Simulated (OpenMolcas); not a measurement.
**Single-point calculation, with input and output: C$_{2}$H$_{4}$F$_{2}$**

System: C$_{2}$H$_{4}$F$_{2}$, SMILES FCCF.
Method: HF/ANO-RCC-MB, RHF, DKH2 (OpenMolcas 26.06).

The geometry comes from this level: GFN2-xTB.

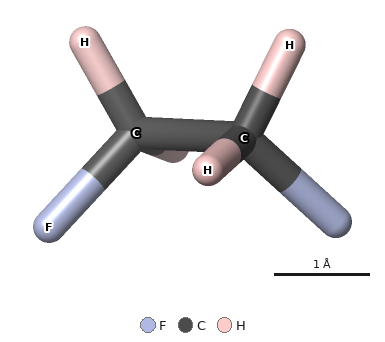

Fig. 1: The structure (stick view, seen at a tilt).

Input:
```
&GATEWAY
Coord
8
bohr
F     -2.30882958     1.48133741     1.88396246
C     -0.21918933     1.37936779     0.35821648
C      0.41899008    -1.34051502    -0.32745174
F     -0.94350246    -2.11707907    -2.38751778
H     -0.64781701     2.47958524    -1.33934339
H      1.33303171     2.24193328     1.41701113
H      2.41573139    -1.50849278    -0.83660065
H     -0.04841478    -2.61615574     1.23172349
Basis=ANO-RCC-MB
Group=NoSym
&SEWARD
&SCF
PrOrbitals=0
```

Machine: 1 thread of Arm Neoverse V2, 24 GiB of memory available, shared host.

Launch command:
```bash
export MOLCAS_MEM=1860
pymolcas step1.inp > step1.log
```

The program's output:
```
--- Start Module: gateway ---

                                              &GATEWAY

                       available to each process: 1.9 GB of memory, 1 thread

++    Symmetry information:
      ---------------------

                    Character Table for C1

                             E
                    a        1  x, y, xy, Rz, z, xz, Ry, yz, Rx, I
--

++    Basis set information:
      ----------------------

      Basis set label: F.ANO-RCC...2S1P.

      Electronic valence basis set:
      ------------------
      Associated Effective Charge   9.000000 au
      Associated Actual Charge      9.000000 au
      Nuclear Model: Point charge

      Shell  nPrim  nBasis  Cartesian Spherical Contaminant
         s      14       2        X
         p       9       1        X

      Basis set label: C.ANO-RCC...2S1P.

      Electronic valence basis set:
      ------------------
      Associated Effective Charge   6.000000 au
      Associated Actual Charge      6.000000 au
      Nuclear Model: Point charge

      Shell  nPrim  nBasis  Cartesian Spherical Contaminant
         s      14       2        X
         p       9       1        X

      Basis set label: F.ANO-RCC...2S1P.

      Electronic valence basis set:
      ------------------
      Associated Effective Charge   9.000000 au
      Associated Actual Charge      9.000000 au
      Nuclear Model: Point charge

      Shell  nPrim  nBasis  Cartesian Spherical Contaminant
         s      14       2        X
         p       9       1        X

      Basis set label: H.ANO-RCC...1S.

      Electronic valence basis set:
      ------------------
      Associated Effective Charge   1.000000 au
      Associated Actual Charge      1.000000 au
      Nuclear Model: Point charge

      Shell  nPrim  nBasis  Cartesian Spherical Contaminant
         s       8       1        X
--

++    Molecular structure info:
      -------------------------

                    ************************************************
                    **** Cartesian Coordinates / bohr, angstrom ****
                    ************************************************

     Center  Label                x              y              z                     x              y              z
        1      F1              -2.308830       1.481337       1.883962             -1.221780       0.783890       0.996950
        2      C2              -0.219189       1.379368       0.358216             -0.115990       0.729930       0.189560
        3      C3               0.418990      -1.340515      -0.327452              0.221720      -0.709370      -0.173280
        4      F4              -0.943502      -2.117079      -2.387518             -0.499280      -1.120310      -1.263420
        5      H5              -0.647817       2.479585      -1.339343             -0.342810       1.312140      -0.708750
        6      H6               1.333032       2.241933       1.417011              0.705410       1.186380       0.749850
        7      H7               2.415731      -1.508493      -0.836601              1.278350      -0.798260      -0.442710
        8      H8              -0.048415      -2.616156       1.231723             -0.025620      -1.384410       0.651800

                    ***************************************
                    *    InterNuclear Distances / bohr    *
                    ***************************************

               1 F1            2 C2            3 C3            4 F4            5 H5            6 H6
    1 F1       0.000000
    2 C2       2.589381        0.000000
    3 C3       4.504909        2.876661        0.000000
    4 F4       5.749632        4.504312        2.589075        0.000000
    5 H5       3.761005        2.067827        4.093308        4.723920        0.000000
    6 H6       3.749627        2.067476        4.088100        6.217559        3.402606        0.000000
    7 H7       6.217879        4.087803        2.067468        3.749690        5.053993        4.507405
    8 H8       4.724864        4.093457        2.068031        3.761538        5.739011        5.054083

               7 H7            8 H8
    7 H7       0.000000
    8 H8       3.402484        0.000000

                    *******************************************
                    *    InterNuclear Distances / angstrom    *
                    *******************************************

               1 F1            2 C2            3 C3            4 F4            5 H5            6 H6
    1 F1       0.000000
    2 C2       1.370242        0.000000
    3 C3       2.383895        1.522263        0.000000
    4 F4       3.042574        2.383579        1.370080        0.000000
    5 H5       1.990238        1.094247        2.166085        2.499791        0.000000
    6 H6       1.984217        1.094061        2.163329        3.290190        1.800582        0.000000
    7 H7       3.290360        2.163172        1.094057        1.984250        2.674458        2.385216
    8 H8       2.500290        2.166164        1.094355        1.990520        3.036954        2.674506

               7 H7            8 H8
    7 H7       0.000000
    8 H8       1.800517        0.000000

                    **************************************
                    *    Valence Bond Angles / degree    *
                    **************************************
                          Atom centers                 Phi
                      1 F1       2 C2       3 C3       110.90
                      1 F1       2 C2       5 H5       107.19
                      1 F1       2 C2       6 H6       106.72
                      3 C3       2 C2       5 H5       110.69
                      3 C3       2 C2       6 H6       110.49
                      5 H5       2 C2       6 H6       110.74
                      2 C2       3 C3       4 F4       110.89
                      2 C2       3 C3       7 H7       110.47
                      2 C2       3 C3       8 H8       110.69
                      4 F4       3 C3       7 H7       106.73
                      4 F4       3 C3       8 H8       107.21
                      7 H7       3 C3       8 H8       110.72

           ***************************************************************
           *              Valence Dihedral Angles / degree               *
           ***************************************************************
                    Atom centers                       Phi1     Phi2     Theta
           1 F1       2 C2       3 C3       4 F4        110.90   110.89    85.32
           1 F1       2 C2       3 C3       7 H7        110.90   110.47  -156.55
           1 F1       2 C2       3 C3       8 H8        110.90   110.69   -33.54
           5 H5       2 C2       3 C3       7 H7        110.69   110.47    84.61
           5 H5       2 C2       3 C3       8 H8        110.69   110.69  -152.38
           6 H6       2 C2       3 C3       7 H7        110.49   110.47   -38.43
           6 H6       2 C2       3 C3       8 H8        110.49   110.69    84.58
           4 F4       3 C3       2 C2       5 H5        110.89   110.69   -33.52
           4 F4       3 C3       2 C2       6 H6        110.89   110.49  -156.55
--

            Nuclear Potential Energy            127.43383241 au

--- Stop Module: gateway /rc=_RC_ALL_IS_WELL_ ---

--- Start Module: seward ---

                                              &SEWARD

                       available to each process: 1.9 GB of memory, 1 thread

               SEWARD will generate:
                  Multipole Moment integrals up to order  2
                  Kinetic Energy integrals
                  Nuclear Attraction integrals (point charge)
                  One-Electron Hamiltonian integrals
                  Velocity integrals
                  Relativistic Douglas-Kroll-Hess integrals:
                    - Parametrization         : EXP
                    - DKH order of Hamiltonian: 2
                    - DKH order of Properties : 0
                         - multipole moment operators
                         - electric potential operators
                         - contact operators
                  Orbital angular momentum around ( -0.8529  -0.1668  -0.1321 )
                  Velocity quadrupole around ( -0.8529  -0.1668  -0.1321 )
                  Atomic mean-field integrals
                  Two-Electron Repulsion integrals

                   Integrals are discarded if absolute value <: 1.00E-14
                   Integral cutoff threshold is set to       <: 1.00E-16

            Nuclear Potential Energy            127.43383241 au

      Basis set specifications :
      Symmetry species         a
      Basis functions           24

--- Stop Module: seward /rc=_RC_ALL_IS_WELL_ ---
--- Module seward spent 1 second ---

--- Start Module: scf ---

                                                &SCF

                       available to each process: 1.9 GB of memory, 1 thread

++    Input section:
      --------------

      Header of the integral files:

      Cartesian coordinates in angstrom:
      -----------------------------------------------------
      No.  Label        X            Y            Z
      -----------------------------------------------------
       1   F1        -1.22178000   0.78389000   0.99695000
       2   C2        -0.11599000   0.72993000   0.18956000
       3   C3         0.22172000  -0.70937000  -0.17328000
       4   F4        -0.49928000  -1.12031000  -1.26342000
       5   H5        -0.34281000   1.31214000  -0.70875000
       6   H6         0.70541000   1.18638000   0.74985000
       7   H7         1.27835000  -0.79826000  -0.44271000
       8   H8        -0.02562000  -1.38441000   0.65180000
      -----------------------------------------------------
      Nuclear repulsion energy =  127.43383241
--

++    Orbital specifications:
      -----------------------

      Symmetry species               1
                                     a
      Frozen orbitals                0
      Occupied orbitals             17
      Secondary orbitals             7
      Deleted orbitals               0
      Total number of orbitals      24
      Number of basis functions     24
--

      Molecular charge                           0.000

++    Optimization specifications:
      ----------------------------

      SCF Algorithm: Conventional
      Minimized density differences are used
      Number of density matrices in core                 5
      Maximum number of NDDO SCF iterations            400
      Maximum number of HF SCF iterations              400
      Threshold for SCF energy change             1.00E-09
      Threshold for density matrix                1.00E-04
      Threshold for Fock matrix                   1.50E-04
      Threshold for linear dependence             1.00E-09
      Threshold at which DIIS is turned on        1.50E-01
      Maximum depth in the DIIS procedure                5
      Maximum depth in the BFGS Hessian update          30
      Threshold at which QNR/C2DIIS is turned on  7.50E-02
      Threshold for Norm(delta) (QNR/C2DIIS)      1.00E-03
      All orbitals punched on: SCFORB
--

      Input vectors read from INPORB
      Orbital file label: *Guess orbitals

++ Convergence information
                                   SCF        iterations: Energy and convergence statistics

Iter     Tot. SCF        One-elec.       Two-elec.     Energy      Max Dij or  Max Fij      DNorm      TNorm      AccCon     Time
         Energy          Energy          Energy        Change      Delta Norm                                                in Sec.
   1  -276.743849442  -634.777252309   230.599570457   0.00E+00    2.53E-01*   1.29E-01*    8.01E+00   6.83E+01   None         0.
   2  -276.954915220  -635.924347986   231.535600356  -2.11E-01*   3.80E-02*   2.73E-02*    1.77E+00   6.86E+01   EDIIS        0.
   3  -276.964460240  -635.563421013   231.165128364  -9.55E-03*   1.24E-02*   6.82E-03*    3.01E-01   6.85E+01   c2DIIS       0.
   4  -276.965055532  -635.616261154   231.217373212  -5.95E-04*   3.85E-03*   1.50E-03*    3.27E-02   6.85E+01   QNRc2DIIS    0.
   5  -276.965100290  -635.598742637   231.199809937  -4.48E-05*   1.79E-03*   6.08E-04*    4.22E-03   6.85E+01   QNRc2DIIS    0.
   6  -276.965105255  -635.596933301   231.197995636  -4.97E-06*   1.34E-04    5.26E-05     6.85E-04   6.85E+01   QNRc2DIIS    0.
   7  -276.965105312  -635.596537278   231.197599556  -5.69E-08*   7.65E-05    1.75E-05     1.09E-04   6.85E+01   QNRc2DIIS    0.
   8  -276.965105321  -635.596497314   231.197559583  -8.68E-09*   1.78E-05    4.68E-06     3.30E-05   6.85E+01   QNRc2DIIS    0.
   9  -276.965105321  -635.596522576   231.197584845  -3.69E-10    8.09E-07    5.19E-07     1.79E-04   6.85E+01   QNRc2DIIS    0.

       Convergence after   9 Iterations
--

 *****************************************************************************************************************************
 *                                             SCF/KS-DFT Program, Final results                                             *
 *                                                       Final Results                                                       *
 *****************************************************************************************************************************

::    Total SCF energy                               -276.9651053212
      One-electron energy                            -635.5965225757
      Two-electron energy                             231.1975848449
      Nuclear repulsion energy                        127.4338324096
      Kinetic energy (interpolated)                   279.0991396678
      Virial theorem                                    0.9923538484
      Total spin, S(S+1)                                0.0000000000
      Total spin, S                                     0.0000000000
      Max non-diagonal density matrix element           0.0000007708
      Max non-diagonal Fock matrix element              0.0000000930

      No orbitals printed

++    Molecular charges:
      ------------------

      Mulliken charges per centre
      ---------------------------

                F1      C2      C3      F4      H5      H6      H7      H8
      Total    9.3185  6.0749  6.0749  9.3185  0.7972  0.8094  0.8094  0.7972

      N-E     -0.3185 -0.0749 -0.0749 -0.3185  0.2028  0.1906  0.1906  0.2028

      Total electronic charge=   34.000000

      Total            charge=   -0.000000
--

++    Static properties:
      ------------------

      LoProp Charges per center

                   F1       C2       C3       F4       H5       H6       H7       H8
      Nuclear      9.0000   6.0000   6.0000   9.0000   1.0000   1.0000   1.0000   1.0000
      Electronic  -9.2517  -5.9924  -5.9924  -9.2516  -0.8739  -0.8820  -0.8820  -0.8739

      Total       -0.2517   0.0076   0.0076  -0.2516   0.1261   0.1180   0.1180   0.1261
--

++    Natural Bond Order analysis
      ---------------------------
      Based on LoProp computed density
      -------------------------------------------------------------------------------------
      Atom A       Atom B       Bond Order
      -------------------------------------------------------------------------------------
      NBO located      0.999 non-bonded electrons on atom F1
      NBO located      0.966 non-bonded electrons on atom F1
      NBO located      0.997 non-bonded electrons on atom C2
      NBO located      0.997 non-bonded electrons on atom C3
      NBO located      0.999 non-bonded electrons on atom F4
      NBO located      1.003 non-bonded electrons on atom F4
      The remaining   12.856 electrons are to be considered as diffuse
--

++    Molecular properties:
      ---------------------

      Charge (e):
                      =   -0.0000
      Dipole Moment (debye):
      Origin of the operator (angstrom)=   -0.4513   -0.0882   -0.0699
                   X=  2.5998E+00               Y=  5.0791E-01               Z=  4.0237E-01           Total=  2.6793E+00
      Quadrupole Moment (debye*angstrom):
      Origin of the operator (angstrom)=   -0.4513   -0.0882   -0.0699
                  XX= -2.4857E+01              XY=  6.8696E-01              XZ=  1.1989E+00              YY= -2.5566E+01
                  YZ= -3.1382E+00              ZZ= -2.8312E+01
      In traceless form (debye*angstrom)
                  XX=  2.0823E+00              XY=  1.0304E+00              XZ=  1.7984E+00              YY=  1.0186E+00
                  YZ= -4.7073E+00              ZZ= -3.1009E+00
--

--- Stop Module: scf /rc=_RC_ALL_IS_WELL_ ---

.##################.
.# Happy landing! #.
.##################.

    Timing: Wall=2.05 User=1.64 System=0.40
```

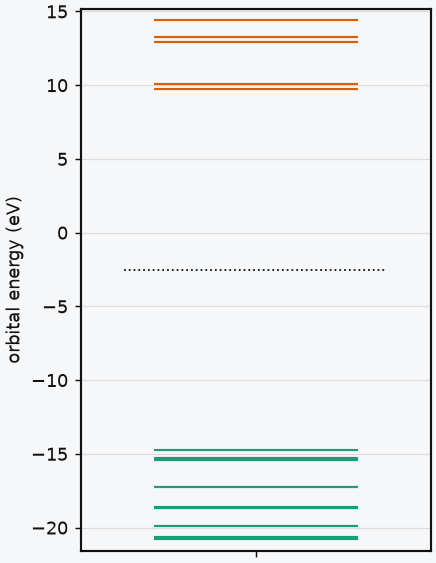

Fig. 2: Orbital energies near the frontier; the dotted line parts filled from empty levels, and levels within 0.02 eV of each other stand side by side. Highest filled −14.76 eV, lowest empty 9.76 eV, 24.52 eV apart.

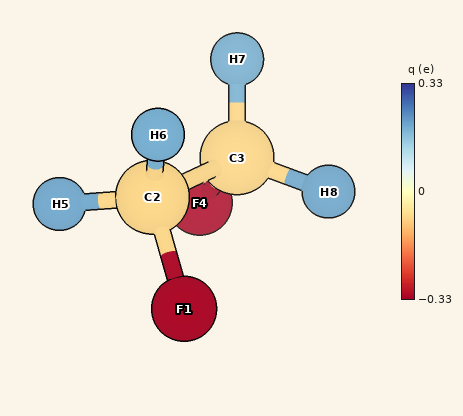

Fig. 3: Mulliken charges, as the colour of each atom (ball-and-stick view, seen at a tilt; atoms are numbered from 1 in the order of the input). By element: F −0.32, C −0.07 and H +0.19 to +0.20 e.

Results in brief:

```csv
quantity,value
outcome,converged
total energy,−276.965105 hartree
basis functions,24
HOMO,−14.76 eV
LUMO,9.76 eV
dipole moment,2.68 debye
wall time,2.2 s
peak memory,0.38 GiB
```
